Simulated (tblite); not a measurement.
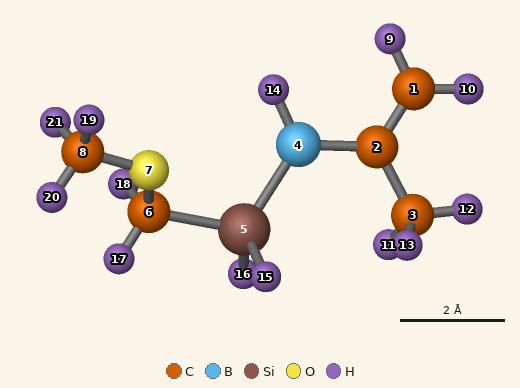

Figure 1. The structure as given in the input (ball-and-stick view, seen at a tilt; atoms are numbered from 1 in the order of the input).

**Run report: C$_{5}$H$_{13}$BOSi, frequency calculation**

System: C$_{5}$H$_{13}$BOSi.
Method: GFN2-xTB harmonic vibrations, gas phase (tblite 0.8.0).

It belongs to a series of runs on one base structure; here: H on C replaced by OCH3.

The input:
```
{"job": {"kind": "ir", "xc": "GFN2-xTB", "basis": "xTB"}, "charge": 0, "multiplicity": 1}
C     -3.083034     0.792133     1.528305
C     -2.360834     0.188774     0.574837
C     -3.071819    -0.461851    -0.580788
B     -0.811086     0.142621     0.652198
Si     0.248569    -0.771249    -0.723960
C      2.128652    -0.693338    -0.371150
O      2.415025     0.687570    -0.248077
C      3.764755     0.958254     0.008911
H     -2.615896     1.270310     2.373217
H     -4.163199     0.831219     1.504402
H     -2.815280    -1.518448    -0.626922
H     -4.152578    -0.364600    -0.497989
H     -2.748019    -0.011773    -1.517290
H     -0.316260     0.659919     1.581720
H      0.104426    -0.240603    -2.095332
H     -0.033599    -2.220477    -0.874118
H      2.731848    -1.134307    -1.175678
H      2.405503    -1.217666     0.554960
H      3.865127     2.039444     0.093066
H      4.405324     0.593859    -0.805641
H      4.093456     0.487150     0.945441
```

The first line tells a small driver script what to run in tblite; the rest is the geometry in Å.

Run on 1 CPU thread, shared host.

Run as:
```bash
OMP_NUM_THREADS=1 python <driver script> task.json out
```

Log:
```
mode    cm-1     km/mol
  1      10.7      0.53
  2      16.2      0.04
  3      53.0      0.36
  4      78.7      4.44
  5     117.1      1.24
  6     137.6      1.09
  7     148.9      1.96
  8     212.4      4.43
  9     229.0      1.45
 10     325.1      3.55
 11     340.6     36.21
 12     372.0      7.77
 13     388.5      7.63
 14     447.6      0.48
 15     596.5      3.99
 16     636.0      4.56
 17     668.8     59.46
 18     684.9     21.18
 19     708.8    132.75
 20     768.1     98.26
 21     797.4    158.42
 22     818.1    194.19
 23     849.7     16.74
 24     926.1     15.90
 25     966.3      0.99
 26     976.8     31.00
 27    1034.7     18.49
 28    1037.3      1.50
 29    1080.3     18.03
 30    1101.6     68.70
 31    1136.6      1.37
 32    1157.8      4.83
 33    1203.7     27.38
 34    1266.0     30.01
 35    1294.8      9.22
 36    1398.9      3.16
 37    1408.6      4.93
 38    1416.4      6.98
 39    1472.1      3.32
 40    1478.5     10.62
 41    1486.8      4.90
 42    1494.9      6.04
 43    1505.5      2.02
 44    1633.2     59.87
 45    2093.8    392.79
 46    2146.2    252.00
 47    2622.8     91.44
 48    2843.1     91.23
 49    2877.8     65.62
 50    2884.8     42.90
 51    2905.6     79.99
 52    3015.8     30.60
 53    3018.2     25.41
 54    3026.4     36.65
 55    3032.5     17.22
 56    3061.9     47.22
 57    3112.6     30.30
```

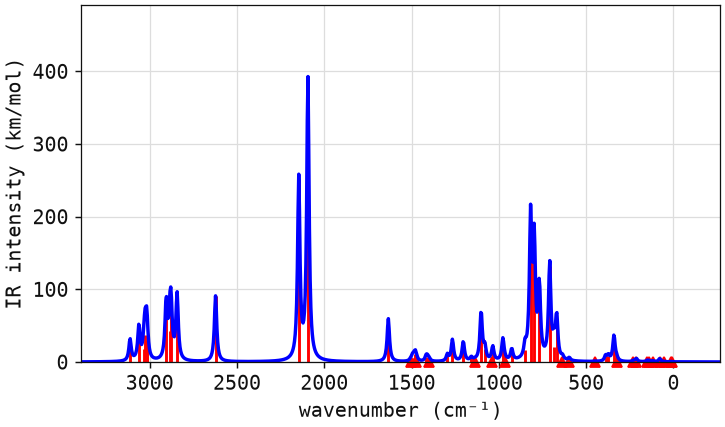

Figure 2. Harmonic infrared spectrum, unscaled: sticks (degenerate modes added up, dark ones marked on the axis) with a Lorentzian envelope of 16 cm⁻¹ full width, scaled to the tallest stick. 57 modes from 11 to 3113 cm⁻¹, none imaginary. The strongest line is at 2094 cm⁻¹ (393 km/mol).

Key numbers:

| quantity | value |
| --- | --- |
| outcome | converged |
| total energy | −660.8937 eV |
| zero-point energy | 103.6780 kcal/mol |
| wall time | 1.5 s |
| peak memory | 0.18 GiB |

Hardware: one thread of Arm Neoverse N1. The machine was shared with other jobs.
